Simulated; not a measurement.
## Ligand exchange: GeH2(GeH3)Cl + C3H5FSn → GeH2(GeH3)F + C3H5ClSn

Gas-phase species: GeH2(GeH3)Cl, singlet; C3H5FSn `C#[C][SnH]([CH3])[F]`, singlet; GeH2(GeH3)F, singlet; C3H5ClSn `C#[C][SnH]([CH3])[Cl]`, singlet. The partners trade Cl for F: Ge–Cl and Sn–F bonds give way to Ge–F and Sn–Cl.

Shapes, held fixed at every level: PBE0-D4/def2-TZVP. Programs: an electronic-structure code. The zero-point and thermal change to 298 K, harmonic and unscaled (PBE0-D4/def2-TZVP), is +0.4 kJ/mol.

| level | kind | ΔH(298 K) (kJ/mol) | less CCSD(T)/def2-TZVPP |
| --- | --- | --- | --- |
| HF/def2-SVP | Hartree–Fock | -25.1 | -10.6 |
| PBE0-D4/def2-TZVPP | global hybrid | -12.5 | +2.0 |
| r2SCAN0-D4/def2-TZVPP | global hybrid | -13.8 | +0.7 |
| wB97M-V/def2-TZVPP | range-separated hybrid | -13.1 | +1.4 |
| CCSD(T)/def2-SVP | coupled cluster or CI | -18.6 | -4.1 |
| CCSD/def2-TZVPP | coupled cluster or CI | -15.1 | -0.6 |
| CCSD(T)/def2-TZVPP | coupled cluster or CI | -14.5 | 0.0 |

The highest level, CCSD(T)/def2-TZVPP, gives ΔH(298 K) = -14.5 kJ/mol; the levels span -25.1 to -12.5. The column of differences is taken from that level and isn't an error. No measured value is set beside it here. For atoms past krypton def2 sets carry core potentials with scalar relativity. Relativity is left out for Ge. Outer-core shells of Ge, Sn are correlated, in sets that cover them unevenly.

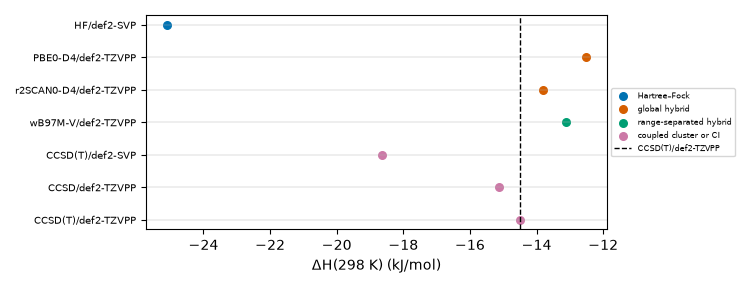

The values of the table, level by level.

Time and hardware: 24 timed runs behind this (inputs of 8 to 10 atoms) took 1.8 s to 2.7 min of wall time each (median 6.8 s), on 4 threads of Arm Neoverse V1 or Arm Neoverse V2 (where recorded). For example: PBE0-D4/def2-TZVPP single point (4 runs), 1.8 to 3 s each; CCSD(T)/def2-TZVPP single point (4 runs), 62 s to 2.7 min each. Each time covers all that its run computed. Some hosts were shared with other jobs. The program was a development build.
